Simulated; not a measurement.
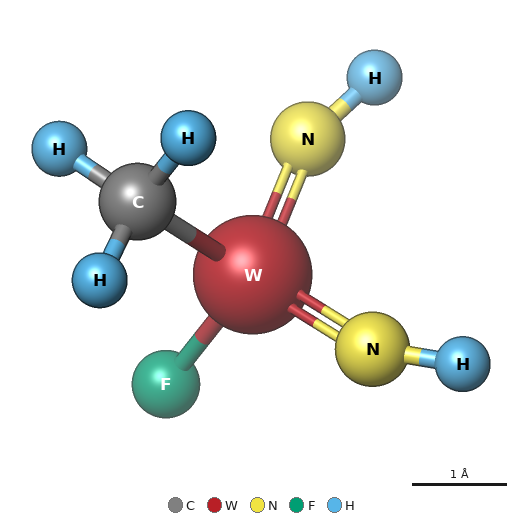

Depth is shown by fading: the farther an atom, the more it takes the colour of the background. The species is neutral and a spin singlet. Computed geometry: PBE-D4/def2-SVP optimisation. No frequency run is at hand to confirm it as a minimum. Masses are those of the most abundant isotopes; constants are for the rigid equilibrium geometry.

**Classify the rotor and give the rotational constants (cm⁻¹).**

An asymmetric top (Cs): A = 0.116, B = 0.0992, C = 0.0949 cm⁻¹. Ray's parameter κ is −0.58, nearer the prolate limit.

Time and hardware: the calculation behind this (10 atoms in its input) took 32 s of wall time on 4 threads of Arm Neoverse V1. The host was shared, so the time is rough. The program was a development build.
